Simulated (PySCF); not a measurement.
# C5H10BNO: runs on many settings, part 2 of 2

PySCF 2.14.0. Atoms count from 0. The steps go on from the part before.

## 4. NMR shieldings: HCTH407/pcseg-1

Job settings and geometry (Å):

```
{"job": {"kind": "nmr", "xc": "HCTH407", "basis": "pcseg-1", "pop": false, "grid": 3}, "charge": 0, "multiplicity": 1}
B      2.243835    -0.898647    -0.018781
O      0.915117    -0.007607     0.359344
C      0.512469     0.898347    -0.655584
C     -0.849535     1.402795    -0.181750
C     -1.420365     0.187099     0.587504
C     -2.535611    -0.403577    -0.113280
N     -3.409412    -0.862139    -0.688293
C     -0.225501    -0.790366     0.661128
H      1.953937    -1.522915    -0.993460
H      2.417490    -1.565705     0.945200
H      3.082942    -0.082389    -0.201641
H      0.434135     0.375613    -1.617180
H      1.271899     1.675599    -0.730949
H     -1.486934     1.698994    -1.013389
H     -0.735598     2.252843     0.490220
H     -1.761244     0.475283     1.586099
H     -0.335067    -1.597352    -0.075548
H     -0.081317    -1.229559     1.648705
```

With the program's defaults for keys left out, this is: GIAO HCTH407/pcseg-1 NMR shielding, non-relativistic, gas phase.

The log of the run:

```text
coarse grid: 14864 points
cycle   1  E = -351.0486450143  dE =  8.234e-01  |g| = 5.688e-01  |ddm| = 4.264e+00
cycle   2  E = -350.7669214381  dE =  2.817e-01  |g| = 1.246e+00  |ddm| = 2.008e+00
cycle   3  E = -351.1118026070  dE = -3.449e-01  |g| = 3.468e-01  |ddm| = 1.414e+00
cycle   4  E = -351.1402649305  dE = -2.846e-02  |g| = 7.525e-02  |ddm| = 3.343e-01
cycle   5  E = -351.1412599784  dE = -9.950e-04  |g| = 3.465e-02  |ddm| = 9.090e-02
cycle   6  E = -351.1414936241  dE = -2.336e-04  |g| = 6.791e-03  |ddm| = 3.057e-02
cycle   7  E = -351.1415033655  dE = -9.741e-06  |g| = 2.214e-03  |ddm| = 7.935e-03
final grid: 210704 points
cycle   8  E = -351.2021457115  dE = -9.758e-05  |g| = 1.411e-02  |ddm| = 6.040e-02
cycle   9  E = -351.2020637881  dE =  8.192e-05  |g| = 2.510e-02  |ddm| = 2.906e-02
cycle  10  E = -351.2021884993  dE = -1.247e-04  |g| = 3.113e-03  |ddm| = 1.878e-02
cycle  11  E = -351.2021908915  dE = -2.392e-06  |g| = 8.069e-04  |ddm| = 3.666e-03
cycle  12  E = -351.2021909942  dE = -1.027e-07  |g| = 4.246e-04  |ddm| = 8.894e-04
cycle  13  E = -351.2021910335  dE = -3.921e-08  |g| = 9.330e-05  |ddm| = 4.062e-04
cycle  14  E = -351.2021910356  dE = -2.118e-09  |g| = 1.600e-05  |ddm| = 1.048e-04
cycle  15  E = -351.2021910356  dE = -7.140e-11  |g| = 2.514e-06  |ddm| = 2.053e-05
converged SCF energy = -351.2021910356

GIAO shielding tensors (ppm)
atom      isotropic    diamagn.    paramagn.     s11        s22        s33       span
  0 B      106.798     189.978     -83.179     78.829     84.525    157.041     78.212
  1 O      260.428     401.243    -140.815    178.571    279.915    322.798    144.227
  2 C      111.991     247.200    -135.209     65.444     97.387    173.143    107.700
  3 C      155.344     249.397     -94.053    125.370    163.972    176.689     51.319
  4 C      159.334     252.138     -92.804    132.296    170.680    175.026     42.730
  5 C       78.349     262.155    -183.806    -31.672    -25.235    291.953    323.625
  6 N       -1.194     337.928    -339.122   -150.024   -143.489    289.930    439.954
  7 C      109.787     245.887    -136.100     64.741     96.914    167.707    102.966
  8 H       28.824      30.890      -2.067     24.956     26.505     35.009     10.053
  9 H       28.564      30.412      -1.849     25.009     26.011     34.671      9.662
 10 H       28.540      30.391      -1.851     25.049     25.953     34.617      9.568
 11 H       28.028      31.229      -3.200     23.605     28.257     32.223      8.618
 12 H       27.438      30.083      -2.645     23.106     26.722     32.487      9.380
 13 H       29.613      30.047      -0.434     25.715     27.935     35.188      9.473
 14 H       29.389      30.244      -0.856     24.843     27.514     35.810     10.967
 15 H       28.878      29.426      -0.547     25.236     26.514     34.885      9.649
 16 H       28.038      31.265      -3.226     23.320     29.338     31.457      8.137
 17 H       27.288      30.326      -3.038     23.062     27.167     31.634      8.572
```

Run time: 2.1 min. Hardware: 1 thread, shared host.

Key values: δ C5 113.5, C7 82.1, C2 79.9, C3 36.5, H17 4.55, H12 4.39 ppm.

## 5. TDDFT and polarisability: X3LYP/def2-SVPD in chloroform

Settings changed since step 4:

```diff
@@ -1,2 +1,2 @@
-{"job": {"kind": "nmr", "xc": "HCTH407", "basis": "pcseg-1", "pop": false, "grid": 3}, "charge": 0, "multiplicity": 1}
+{"job": {"kind": "uv", "xc": "X3LYP", "basis": "def2-SVPD", "solvent": "chloroform", "nstates": 1, "ntriplets": 0, "tda": true}, "charge": 0, "multiplicity": 1}
 B      2.243835    -0.898647    -0.018781
```

With the program's defaults for keys left out, this is: TDA X3LYP/def2-SVPD, vertical, IEF-PCM chloroform (non-equilibrium linear response), core orbitals frozen in the response.

The log of the run:

```text
coarse grid: 14864 points
cycle   1  E = -350.7881321585  dE =  9.671e-01  |g| = 5.351e-01  |ddm| = 7.883e+00
cycle   2  E = -350.6556211456  dE =  1.325e-01  |g| = 9.602e-01  |ddm| = 2.446e+00
cycle   3  E = -350.8534982207  dE = -1.979e-01  |g| = 1.675e-01  |ddm| = 1.396e+00
cycle   4  E = -350.8597128178  dE = -6.215e-03  |g| = 5.278e-02  |ddm| = 2.881e-01
cycle   5  E = -350.8602182541  dE = -5.054e-04  |g| = 2.034e-02  |ddm| = 8.841e-02
cycle   6  E = -350.8602979745  dE = -7.972e-05  |g| = 3.741e-03  |ddm| = 3.254e-02
cycle   7  E = -350.8603007988  dE = -2.824e-06  |g| = 9.559e-04  |ddm| = 8.618e-03
final grid: 143168 points
cycle   8  E = -350.9319722135  dE = -6.722e-05  |g| = 6.449e-03  |ddm| = 1.755e-01
cycle   9  E = -350.9319641935  dE =  8.020e-06  |g| = 9.256e-03  |ddm| = 2.389e-02
cycle  10  E = -350.9319809673  dE = -1.677e-05  |g| = 1.133e-03  |ddm| = 1.251e-02
cycle  11  E = -350.9319812138  dE = -2.466e-07  |g| = 4.181e-04  |ddm| = 2.071e-03
cycle  12  E = -350.9319812417  dE = -2.788e-08  |g| = 2.039e-04  |ddm| = 7.190e-04
cycle  13  E = -350.9319812507  dE = -9.019e-09  |g| = 4.932e-05  |ddm| = 3.003e-04
cycle  14  E = -350.9319812513  dE = -5.392e-10  |g| = 6.420e-06  |ddm| = 1.083e-04
converged SCF energy = -350.9319812513

Static polarisability (au): isotropic 98.465, principal 87.333 93.796 114.264

Singlet excitations
state   eV       nm        f      main configurations
  1   7.3574    168.5   0.02814   H->L 0.94
```

It took 81 s on 1 thread, shared host.

Key values: HOMO -8.23 eV, LUMO -0.05 eV; lowest singlet 7.36 eV.

## 6. NMR shieldings: PBE0/pcSseg-1 in acetone

Settings changed since step 5:

```diff
@@ -1,2 +1,2 @@
-{"job": {"kind": "uv", "xc": "X3LYP", "basis": "def2-SVPD", "solvent": "chloroform", "nstates": 1, "ntriplets": 0, "tda": true}, "charge": 0, "multiplicity": 1}
+{"job": {"kind": "nmr", "xc": "PBE0", "basis": "pcSseg-1", "solvent": "acetone", "pop": true}, "charge": 0, "multiplicity": 1}
 B      2.243835    -0.898647    -0.018781
```

With the program's defaults for keys left out, this is: GIAO PBE0/pcSseg-1 NMR shielding, non-relativistic, IEF-PCM acetone.

The log of the run:

```text
coarse grid: 14864 points
cycle   1  E = -350.7547757965  dE =  1.069e+00  |g| = 5.109e-01  |ddm| = 3.708e+00
cycle   2  E = -350.6641459618  dE =  9.063e-02  |g| = 8.472e-01  |ddm| = 1.112e+00
cycle   3  E = -350.8140984758  dE = -1.500e-01  |g| = 1.488e-01  |ddm| = 6.712e-01
cycle   4  E = -350.8189097679  dE = -4.811e-03  |g| = 4.208e-02  |ddm| = 1.211e-01
cycle   5  E = -350.8192310169  dE = -3.212e-04  |g| = 1.630e-02  |ddm| = 3.276e-02
cycle   6  E = -350.8192779661  dE = -4.695e-05  |g| = 3.232e-03  |ddm| = 1.064e-02
cycle   7  E = -350.8192798576  dE = -1.892e-06  |g| = 8.445e-04  |ddm| = 2.614e-03
final grid: 143168 points
cycle   8  E = -350.8778694593  dE = -4.526e-05  |g| = 1.314e-02  |ddm| = 3.148e-02
cycle   9  E = -350.8778412519  dE =  2.821e-05  |g| = 1.865e-02  |ddm| = 1.714e-02
cycle  10  E = -350.8779012721  dE = -6.002e-05  |g| = 1.578e-03  |ddm| = 1.013e-02
cycle  11  E = -350.8779018481  dE = -5.760e-07  |g| = 2.716e-04  |ddm| = 1.461e-03
cycle  12  E = -350.8779018578  dE = -9.693e-09  |g| = 1.715e-04  |ddm| = 2.715e-04
cycle  13  E = -350.8779018634  dE = -5.598e-09  |g| = 6.458e-05  |ddm| = 1.400e-04
cycle  14  E = -350.8779018643  dE = -8.841e-10  |g| = 8.232e-06  |ddm| = 5.395e-05
converged SCF energy = -350.8779018643

GIAO shielding tensors (ppm)
atom      isotropic    diamagn.    paramagn.     s11        s22        s33       span
  0 B      104.836     188.355     -83.518     76.297     82.810    155.402     79.105
  1 O      278.460     400.447    -121.987    193.517    302.323    339.542    146.025
  2 C      107.656     248.350    -140.695     60.464     93.341    169.162    108.698
  3 C      152.151     248.790     -96.639    122.240    161.840    172.373     50.133
  4 C      159.888     252.088     -92.200    134.519    169.707    175.438     40.919
  5 C       56.665     260.294    -203.629    -65.507    -59.329    294.831    360.338
  6 N      -13.261     341.541    -354.802   -169.448   -162.578    292.242    461.690
  7 C      105.510     246.895    -141.385     60.019     93.198    163.312    103.293
  8 H       29.164      31.062      -1.898     25.676     26.824     34.992      9.315
  9 H       28.930      30.750      -1.820     25.649     26.282     34.859      9.210
 10 H       28.904      30.761      -1.857     25.650     26.283     34.779      9.129
 11 H       27.757      30.874      -3.117     23.007     27.981     32.283      9.277
 12 H       27.121      29.599      -2.478     22.380     26.327     32.656     10.277
 13 H       29.220      29.301      -0.081     24.876     27.367     35.417     10.540
 14 H       28.858      29.414      -0.557     23.857     26.737     35.979     12.122
 15 H       28.098      28.154      -0.056     23.941     25.452     34.901     10.960
 16 H       27.825      31.006      -3.181     22.672     29.211     31.593      8.921
 17 H       26.876      29.686      -2.810     22.116     26.693     31.820      9.704
```

Wall time 83 s (1 thread, shared host).

This run: δ C5 131.2, C7 82.3, C2 80.2, C3 35.7, H17 4.81, H12 4.57 ppm.

## 7. Comparing the runs: NMR shifts

Shifts (ppm) of some atoms, chosen among heavy atoms and hydrogens apart, means over like atoms, with basis size and wall time:

| run | C5 | C7 | C2 | C3 | C4 | H15 | H8 | functions | time |
| --- | --- | --- | --- | --- | --- | --- | --- | --- | --- |
| BP86/pcSseg-1 in cyclohexane | 123.3 | 85.1 | 82.5 | 37.2 | 29.5 | 3.34 | 2.99 | 186 | 96 s |
| HCTH407/pcseg-1 | 113.5 | 82.1 | 79.9 | 36.5 | 32.5 | 2.95 | 3.19 | 162 | 2.1 min |
| PBE0/pcSseg-1 in acetone | 131.2 | 82.3 | 80.2 | 35.7 | 27.9 | 3.59 | 2.69 | 186 | 83 s |

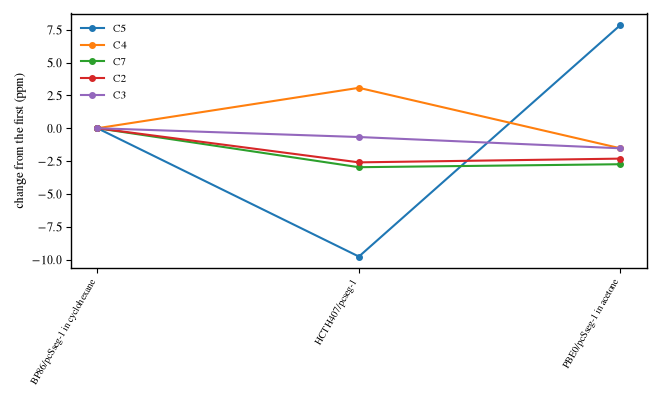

How five of the tabulated atoms move from run to run.

## 8. Side by side: electronic excitations

Excitations and ground-state properties, with basis size and wall time:

| run | lowest singlet (eV) | brightest (eV) | f | gap (eV) | α (Å³) | μ (D) | functions | time |
| --- | --- | --- | --- | --- | --- | --- | --- | --- |
| PBE/MINI | 5.85 | 6.18 | 0.008 | 5.85 | 7.26 | 4.75 | 50 | 52 s |
| X3LYP/def2-SVPD in chloroform | 7.36 | 7.36 | 0.028 | 8.18 | 14.59 | 5.09 | 243 | 81 s |

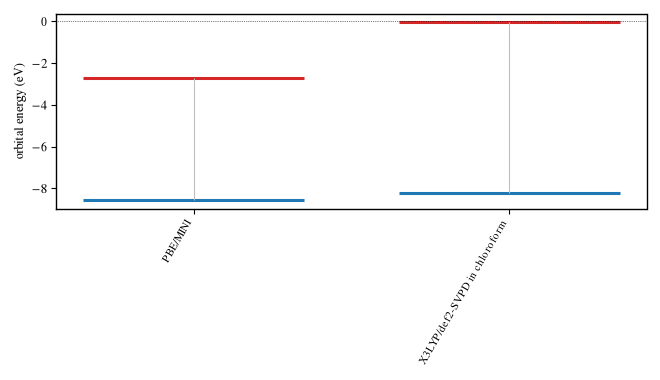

HOMO (blue) and LUMO (red) run by run.

## 9. What came out

This closing draws on all 2 parts.

| quantity | value |
| --- | --- |
| ¹³C shifts against TMS (BP86/pcSseg-1, cyclohexane) | 123.3, 85.1, 82.5, 37.2, 29.5 ppm |
| ¹H shifts against TMS (BP86/pcSseg-1, cyclohexane, means over atoms taken as alike) | 4.73, 4.54, 3.92, 3.89, 3.34, 2.99, 2.64, 2.37 ppm |
| shieldings of B, O, N (BP86/pcSseg-1, cyclohexane) | B0 98.8, O1 259.2, N6 -23.7 ppm |
| lowest singlet (PBE/MINI) | 5.85 eV (212 nm), f = 0.001 |
| brightest single state of those computed | state 3, 6.18 eV, f = 0.008 |
| lowest triplet | 5.84 eV |
| range of the shift of C5 | 113.5 to 131.2 ppm |
| range of the lowest singlet | 5.85 to 7.36 eV |
| property runs in this session | 5, of which 0 failed and 1 gave unsound results |

What this shows: Single values in the summary come from the first run of each kind that ended normally (BP86/pcSseg-1; PBE/MINI), which need not be the best level. A minimal basis gives no usable values, so read them as a test of settings alone. C5 (nitrile carbon) lies farthest downfield among carbon, at 123.3 ppm; C≡N carbons fall here, among the sp2 signals but without a proton. At BP86/pcSseg-1: The widest tensor belongs to N6: span 470 ppm, with a paramagnetic part of -365 ppm. The first singlet state (HOMO→LUMO 1.00) lies at 5.85 eV and is weak; of the 6 states computed, the strongest absorption comes from state 3 at 6.18 eV. The lowest triplet lies 0.02 eV below the lowest singlet (triplets in Tamm-Dancoff, singlets in full TDDFT). Among the atoms with a shift in every run: In ppm, C5 moves most: its shift spreads over 17.6 ppm, from 113.5 (HCTH407/pcseg-1) to 131.2 (PBE0/pcSseg-1 in acetone). The lowest singlet runs from 5.85 eV (PBE/MINI) to 7.36 eV (X3LYP/def2-SVPD in chloroform), while the orbital gap spans 5.85 to 8.18 eV. The lowest state need not be the same one in every run. The runs solved for a few states only, so the brightest column depends on that window.
